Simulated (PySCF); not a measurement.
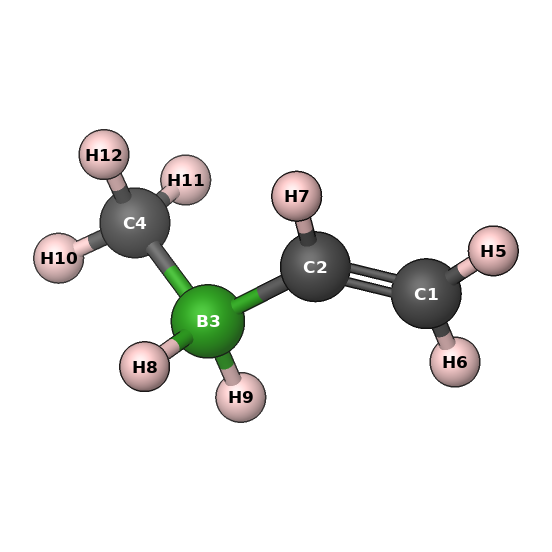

Charge −1, singlet. The computed structure is the end point of a PBE0-D3(BJ)/def2-SVP optimisation. No frequency run is at hand to confirm it as a minimum. Method: B3LYP/pcJ-1 indirect spin-spin coupling, non-relativistic, gas phase (PySCF 2.14.0). Isotopes: 11B, 13C, 1H.

Give the spin–spin coupling constants of these pairs, with the number of bonds between them: C2/B3, B3/H9, B3/C4, B3/H8, C1/B3, B3/H12, B3/H7, B3/H10, B3/H6, B3/H5.

| pair | bonds apart | J (Hz) |
| --- | --- | --- |
| C2, B3 | 1 | 54.2 |
| B3, H9 | 1 | 88.4 |
| B3, C4 | 1 | 44.8 |
| B3, H8 | 1 | 84.2 |
| C1, B3 | 2 | 1.7 |
| B3, H12 | 2 | −4.2 |
| B3, H7 | 2 | 1.9 |
| B3, H10 | 2 | −4.3 |
| B3, H6 | 3 | 5.4 |
| B3, H5 | 3 | 8.7 |

Cost: the B3LYP/pcJ-1 indirect spin-spin coupling run behind this (12 atoms in its input) took 14 s (wall time) on one thread (processor not recorded).
